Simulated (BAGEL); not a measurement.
**C2HClF2 (SMILES F/C=C(\F)Cl) at HF/3-21G (density fitting with qzvpp-jkfit)**

Aim: the vertical ionisation energy of C2HClF2 at HF/3-21G (density fitting with qzvpp-jkfit), from 2 runs. 

The results are computed with BAGEL 1.2.2.

1 further run of the same task is left out (set aside as unsound or not needed).

**1. The molecule**

C2HClF2: 6 atoms, total charge 0, spin state singlet. As SMILES, `F/C=C(\F)Cl`. Geometry: relaxed at PBE0-D4/def2-TZVP.

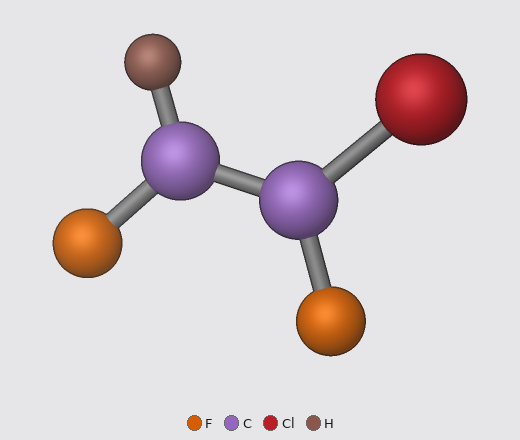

The structure, seen from a chosen angle (fluorine orange, carbon purple, chlorine red, hydrogen brown).

**2. A single-point energy at HF/3-21G (density fitting with qzvpp-jkfit)**

hf.json reads:

```json
{ "bagel": [

{
  "title": "molecule",
  "basis": "3-21g",
  "df_basis": "qzvpp-jkfit",
  "angstrom": true,
  "geometry": [
    { "atom": "F", "xyz": [       0.146600,      -1.084800,       1.451900 ] },
    { "atom": "C", "xyz": [      -0.051300,       0.001600,       0.711600 ] },
    { "atom": "C", "xyz": [       0.060900,      -0.043500,      -0.606500 ] },
    { "atom": "F", "xyz": [       0.370700,      -1.149700,      -1.255800 ] },
    { "atom": "Cl", "xyz": [      -0.180800,       1.313400,      -1.603300 ] },
    { "atom": "H", "xyz": [      -0.304100,       0.899300,       1.256000 ] }
  ]
},

{
  "title": "hf"
},

{
  "title": "print",
  "file": "orbitals.molden",
  "orbitals": true
}

]}
```

The run is started by

```sh
BAGEL_NUM_THREADS=1 BAGEL hf.json > hf.out
```

Standard output:

```text
* using 1 threads per process

  ===============================================================
  ===============================================================

  *** Geometry ***

  { "atom" : "F", "xyz" : [      0.277034,     -2.049975,      2.743693 ] },
  { "atom" : "C", "xyz" : [     -0.096943,      0.003024,      1.344729 ] },
  { "atom" : "C", "xyz" : [      0.115084,     -0.082203,     -1.146119 ] },
  { "atom" : "F", "xyz" : [      0.700521,     -2.172618,     -2.373118 ] },
  { "atom" : "Cl", "xyz" : [     -0.341662,      2.481966,     -3.029798 ] },
  { "atom" : "H", "xyz" : [     -0.574666,      1.699431,      2.373496 ] },

  Number of auxiliary basis functions:      450

  Since a DF basis is specified, we compute 2- and 3-index integrals:
    o Being stored without compression. Storage requirement is 0.009 GB

  Number of basis functions:       51
  Number of electrons      :       48

    * METHOD: MOLECULE                             0.14

  *** RHF ***

  === Nuclear Repulsion ===
   213.8804704387

      * DIIS with orbital gradients will be used.

  === RHF iteration (3-21g) ===
      0       -730.78924034          0.02413423           0.03
      1       -730.87837112          0.01507453           0.03
      2       -730.91816786          0.00168150           0.03
      3       -730.91942942          0.00033109           0.03
      4       -730.91948984          0.00009828           0.03
      5       -730.91949528          0.00003082           0.03
      6       -730.91949574          0.00000707           0.03
      7       -730.91949577          0.00000357           0.03
      8       -730.91949577          0.00000115           0.03
      9       -730.91949577          0.00000032           0.03
     10       -730.91949577          0.00000010           0.03
     11       -730.91949577          0.00000004           0.03
     12       -730.91949577          0.00000001           0.03
     13       -730.91949577          0.00000000           0.03
    * SCF iteration converged.

    * Permanent dipole moment:
           (    0.191903,    -0.697828,    -0.364025) a.u.

    * METHOD: HF                                   0.52

    * METHOD: PRINT                                0.01

  ===============================================================
```

It took 0.82 s on 1 thread of Arm Neoverse V1, shared host.

**3. The doublet cation, same level**

job.json reads:

```json
{ "bagel" : [

{
  "title" : "molecule",
  "basis" : "3-21g",
  "df_basis" : "qzvpp-jkfit",
  "angstrom" : true,
  "geometry" : [
    { "atom" : "F", "xyz" : [    0.146600,   -1.084800,    1.451900 ] },
    { "atom" : "C", "xyz" : [   -0.051300,    0.001600,    0.711600 ] },
    { "atom" : "C", "xyz" : [    0.060900,   -0.043500,   -0.606500 ] },
    { "atom" : "F", "xyz" : [    0.370700,   -1.149700,   -1.255800 ] },
    { "atom" : "Cl", "xyz" : [   -0.180800,    1.313400,   -1.603300 ] },
    { "atom" : "H", "xyz" : [   -0.304100,    0.899300,    1.256000 ] }
  ]
},
{
  "title" : "uhf",
  "charge" : 1,
  "nopen" : 1
},
{
  "title" : "print",
  "file" : "orbitals.molden",
  "orbitals" : true
}

]}
```

The run is started by

```sh
BAGEL_NUM_THREADS=1 BAGEL job.json > job.out
```

Standard output:

```text
* using 1 threads per process

  ===============================================================
  ===============================================================

  *** Geometry ***

  { "atom" : "F", "xyz" : [      0.277034,     -2.049975,      2.743693 ] },
  { "atom" : "C", "xyz" : [     -0.096943,      0.003024,      1.344729 ] },
  { "atom" : "C", "xyz" : [      0.115084,     -0.082203,     -1.146119 ] },
  { "atom" : "F", "xyz" : [      0.700521,     -2.172618,     -2.373118 ] },
  { "atom" : "Cl", "xyz" : [     -0.341662,      2.481966,     -3.029798 ] },
  { "atom" : "H", "xyz" : [     -0.574666,      1.699431,      2.373496 ] },

  Number of auxiliary basis functions:      450

  Since a DF basis is specified, we compute 2- and 3-index integrals:
    o Being stored without compression. Storage requirement is 0.009 GB

  Number of basis functions:       51
  Number of electrons      :       48

    * METHOD: MOLECULE                             0.15

  *** Open-shell HF ***

  === Nuclear Repulsion ===
   213.8804704387

      * DIIS with orbital gradients will be used.

  === UHF iteration (3-21g) ===
      0       -730.34538169          0.05944643           0.06
      1       -730.47033513          0.04466356           0.06
      2       -730.52085751          0.03144613           0.06
      3       -730.56376351          0.00174843           0.06
      4       -730.56421917          0.00073898           0.06
      5       -730.56433324          0.00032022           0.06
      6       -730.56437247          0.00014676           0.06
      7       -730.56438903          0.00007354           0.06
      8       -730.56439454          0.00003609           0.06
      9       -730.56439631          0.00001588           0.06
     10       -730.56439655          0.00000788           0.06
     11       -730.56439661          0.00000400           0.06
     12       -730.56439663          0.00000200           0.06
     13       -730.56439663          0.00000109           0.06
     14       -730.56439663          0.00000052           0.06
     15       -730.56439663          0.00000029           0.06
     16       -730.56439663          0.00000017           0.06
     17       -730.56439663          0.00000008           0.06
     18       -730.56439663          0.00000004           0.06
     19       -730.56439663          0.00000002           0.06
     20       -730.56439663          0.00000001           0.06
     21       -730.56439663          0.00000001           0.06
    * SCF iteration converged.

    * S^2 (UHF) is 0.7549

    * Permanent dipole moment:
           (    0.288540,    -0.963683,    -0.808067) a.u.

    * METHOD: UHF                                  1.45

    * METHOD: PRINT                                0.01

  ===============================================================
```

Wall time 1.8 s (1 thread of Arm Neoverse V1, shared host).

**4. Outcome**

Level: HF/3-21G (density fitting with qzvpp-jkfit).

| quantity | value |
| --- | --- |
| singlet C2HClF2: total energy | -730.91950 Eh |
| singlet C2HClF2: dipole moment | 2.06 D |
| singlet C2HClF2: HOMO energy | -10.52 eV |
| singlet C2HClF2: LUMO energy | 4.23 eV |
| singlet C2HClF2: HOMO–LUMO gap | 14.75 eV |
| doublet cation: total energy | -730.56440 Eh |
| doublet cation: ⟨S²⟩ | 0.755 |
| vertical ionisation energy (to the doublet cation) | 9.663 eV |

What this shows: The vertical ionisation energy comes to 9.66 eV (223 kcal/mol). −ε(HOMO) before ionisation, 10.52 eV, is 0.86 eV above this ionisation energy.
